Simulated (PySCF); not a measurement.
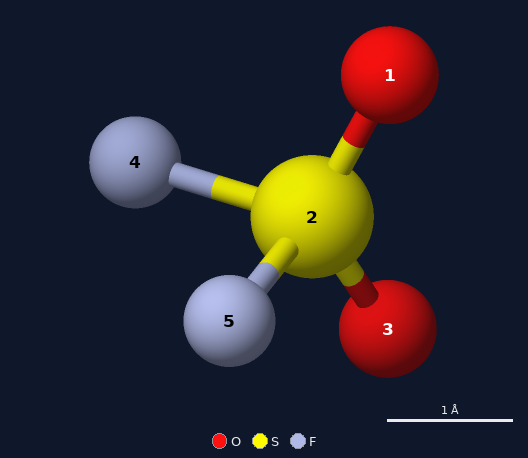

Numbered structure. The computed structure is the end point of a GFN2-xTB optimisation. No frequency run is at hand to confirm it as a minimum.

Which atoms are bonded, and how long are the bonds?

```json
{"bond": "O1–S2", "length (Å)": "1.400", "order": "double"}
{"bond": "S2–O3", "length (Å)": "1.400", "order": "double"}
{"bond": "S2–F4", "length (Å)": "1.598", "order": "single"}
{"bond": "S2–F5", "length (Å)": "1.598", "order": "single"}
```

Run time: the TDDFT wB97X-D/def2-SVPD run behind this (5 atoms in its input) took 6.5 s on one thread of Intel Xeon 6975P-C, with a peak memory of 0.48 GiB. The host was shared with other jobs, which can slow a run.
